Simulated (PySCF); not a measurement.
```xyz
7

At    0.4029    0.0172   -0.0455
S    -0.9108   -0.1131    2.2881
H    -0.9335    1.2442    2.4279
S    -0.9749    0.1978   -2.3374
H    -1.0597   -1.1566   -2.4793
S     3.0831   -0.0270   -0.0652
H     3.1280   -1.3896   -0.1175
```

Core potentials replace the inner electrons of At.

Computed with RKS PBE, At def2-SVP with ECP60, S def2-SVP, H def2-SVP; non-relativistic Hamiltonian with scalar-relativistic core potentials where named; density fitting (PySCF 2.14.0).

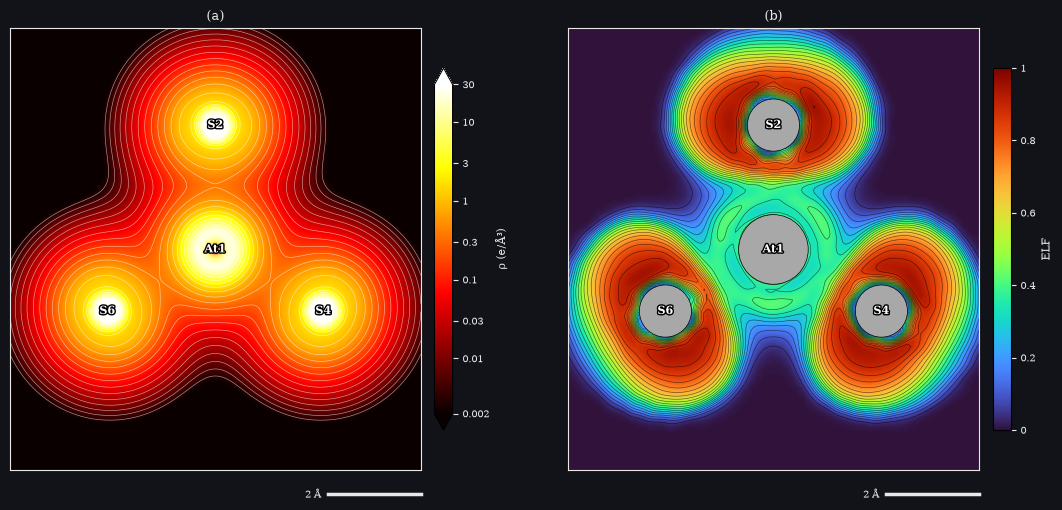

AtH3S3 (At(SH)3). (a) electron density; (b) ELF on the plane of atoms S2, At1 and S6. Grey discs cover the atomic cores in the ELF map.

Question: Interpret the plot.

Answer: The section cuts through At and S sites.
At–S (2.68 Å): the density is about 0.4 e/Å³ at the midpoint; the ELF peaks at about 0.80 between the atoms; a shared electron pair.
The ELF also peaks beside S6, S4 and S2, away from the bonds: lone-pair regions.

Run time: the PySCF run behind this (7 atoms in its input) took 17 s (wall time) on 2 threads of Arm Neoverse N1. The host was shared with other jobs, which can slow a run.
